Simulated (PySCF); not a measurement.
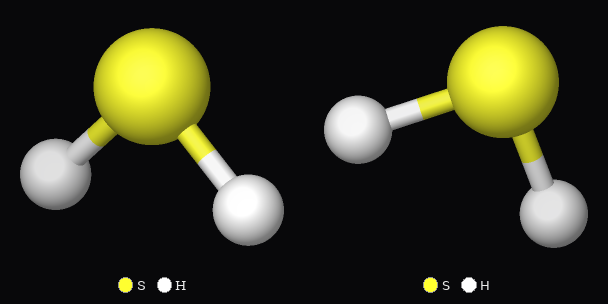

Simulated data, not a measurement (program: PySCF).

The same structure drawn twice, from different directions.

Question: Count the atoms of each element.

Answer: H₂S, 3 atoms: 2 hydrogen and 1 sulfur.

Question: Which point group does it belong to?

Answer: C2v.

Question: Count the bonded pairs by element.

Answer: 2 S–H. Sticks follow a distance rule.

Run time: the PBE0-D4/def2-TZVP relaxation behind this (3 atoms in its input) took 2.2 s of wall time on 4 threads of Arm Neoverse V2. The host was shared with other jobs, which can slow a run.
